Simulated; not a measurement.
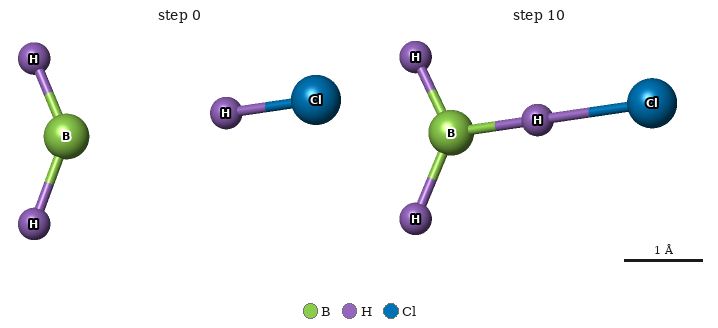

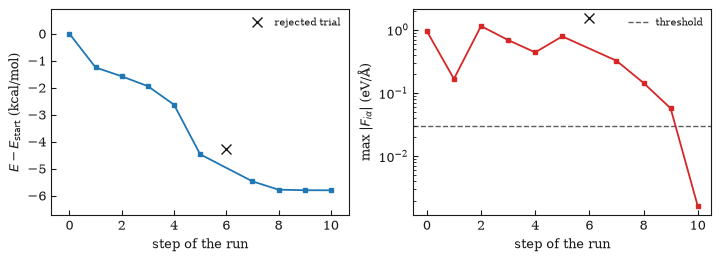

First and last geometry of a relaxation of BH3Cl (multiplicity 2), with the history of the run. A ball-and-stick model, seen from a free direction.

The run was meant to prepare an end point of a later path (reaction) calculation, from a guessed geometry; whether the relaxed structure still is that end point isn't judged here.

Computed with an electronic-structure code, UKS PBE0/def2-SVP. (collinear spin; force threshold 0.03 eV/Å; at most 50 steps)

### Did the run converge, and what did it change?

It converged. The energy falls by 5.80 kcal/mol in 9 accepted moves (10 points after the start). The largest force component goes from 0.96 to 0.0016 eV/Å. The line search rejected the trial step at point 6 of the run, counted from 0. An H atom moves most after the best rigid fit: 0.71 Å. By element the largest moves are H 0.71 Å, B 0.38 Å, Cl 0.34 Å. Some distances before and after: B–H 2.384 → 1.289 Å, Cl–H 1.338 → 1.709 Å. New bonds form, among them: B–H (2.38 → 1.29 Å). Bond angles that change, for instance: H–B–H 132.8° → 127.5°.

```csv
step,"E − E(0), kcal/mol","largest force component, eV/Å",note
0,0.00,0.9553,
1,-1.25,0.1679,
2,-1.58,1.1471,
3,-1.94,0.6902,
4,-2.63,0.4403,
5,-4.47,0.7881,
6,-4.26,1.5312,rejected
7,-5.47,0.3248,
8,-5.78,0.1448,
9,-5.80,0.0574,
10,-5.80,0.0016,
```

Limits of the set-up: the start holds two separate molecules, 2.4 Å apart at their closest, whose relative position is a soft coordinate and is computed without a dispersion correction.

The PBE0/def2-SVP relaxation behind this (5 atoms in its input) took 18 s of wall time on one thread of Intel Xeon Platinum 8259CL (Skylake/Cascade Lake), with a peak memory of 0.13 GiB. Launch command: `dft run input.yaml --threads 1 --pin off --max-ram 2048MiB --backend cpu --events-out ev --progress --plain --runs-dir out`. The host was shared, and the program was a development build.
